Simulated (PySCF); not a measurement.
```xyz
10
charge 0, multiplicity 1
C    -0.6128    1.3447    0.4447
C    -0.8900    0.1680    0.2731
C    -0.9886   -1.2524   -0.0068
S     0.6677   -1.7447   -0.6538
Al    1.4573    0.3711   -0.3086
H    -0.5079    2.4010    0.6289
H    -1.7702   -1.4469   -0.7572
H    -1.2329   -1.8141    0.9081
H     1.6351    1.3062   -1.5820
H     2.3050    0.6248    1.0123
```

What structure does this define?

Formula C₃H₅AlS. As SMILES it reads `C#CC[S][AlH2]`. Among its groups: alkyne. Coordination, clear cases only: 1 C linear; 1 C tetrahedral; 1 S bent.

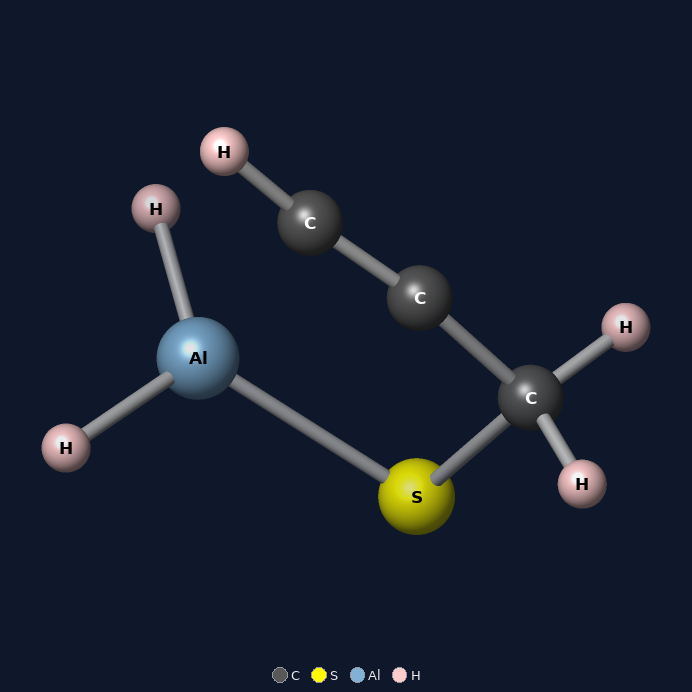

(Drawn from a calculation with PySCF.)

Time and hardware: the PySCF run behind this (10 atoms in its input) took 36 s on one thread of Arm Neoverse V1, with a peak memory of 0.43 GiB. The host was shared with other jobs, which can slow a run.
